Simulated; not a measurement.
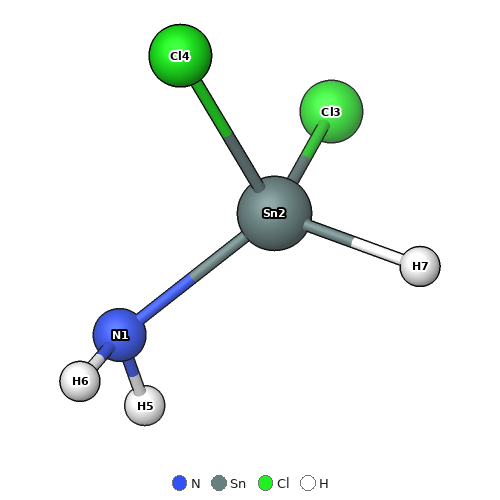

The system is Cl₂H₃NSn (SMILES [NH2][SnH]([Cl])[Cl]) with the probe H2; the picture shows it without the atoms that are moved over the map. The probe is moved over a plane parallel to the molecule's main plane, 2.74 Å above it. The first coordinate is: x of the probe's H atom; the second: y of the probe's H atom. Nothing is relaxed (molecule and probe rigid, the probe upright with H nearest the plane). The grid has 9 × 11 points. Points are written as (first, second). All energies are given in kcal/mol relative to the lowest grid point. Computed with an electronic-structure code, RKS PBE-D4/def2-SVPD.

Range: x of the probe's H atom from −3.04 to 3.04 Å; y of the probe's H atom from −3.80 to 3.80 Å.

Q: What will the energy surface look like?

A: The lowest grid point is at (0.00 Å, −1.52 Å). No other kind of well shows on this grid. The highest grid point, (−3.04 Å, −3.80 Å), lies 1.47 kcal/mol above the lowest. Fitted over the points near the minimum, the curvatures are about 0.02 and 0.038 eV/Å² along the soft and the stiff direction.

```tsv
y of the probe's H atom ↓, x of the probe's H atom →	−3.04	−2.28	−1.52	−0.76	0.00	0.76	1.52	2.28	3.04
3.80	1.20	1.12	1.09	1.11	1.12	1.11	1.09	1.12	1.20
3.04	0.96	0.88	0.85	0.83	0.82	0.83	0.85	0.88	0.96
2.28	0.86	0.88	0.83	0.69	0.62	0.69	0.83	0.88	0.86
1.52	0.93	1.14	1.04	0.70	0.57	0.70	1.04	1.14	0.93
0.76	0.95	1.19	1.06	0.66	0.49	0.66	1.06	1.19	0.95
0.00	0.84	0.86	0.74	0.45	0.30	0.45	0.74	0.86	0.84
−0.76	0.84	0.68	0.49	0.23	0.07	0.23	0.49	0.68	0.84
−1.52	1.00	0.77	0.50	0.20	0.00	0.20	0.50	0.77	1.00
−2.28	1.21	0.99	0.71	0.38	0.20	0.39	0.71	0.99	1.21
−3.04	1.37	1.19	0.96	0.71	0.60	0.71	0.96	1.19	1.37
−3.80	1.47	1.36	1.21	1.06	1.01	1.06	1.21	1.36	1.47
```

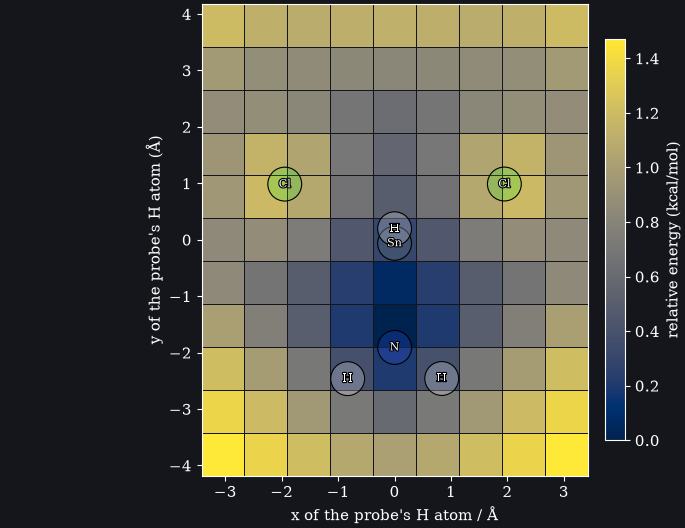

Drawn: one coloured cell a grid point, labelled circles for the molecule's atoms, projected on the plane.

Each point was launched as `dft run input.yaml --threads 1 --pin off --max-ram 2560MiB --backend cpu --events-out ev --progress --plain --runs-dir out`. The whole map (99 points run) took 11 min on 1 thread of Arm Neoverse V2 (shared host).
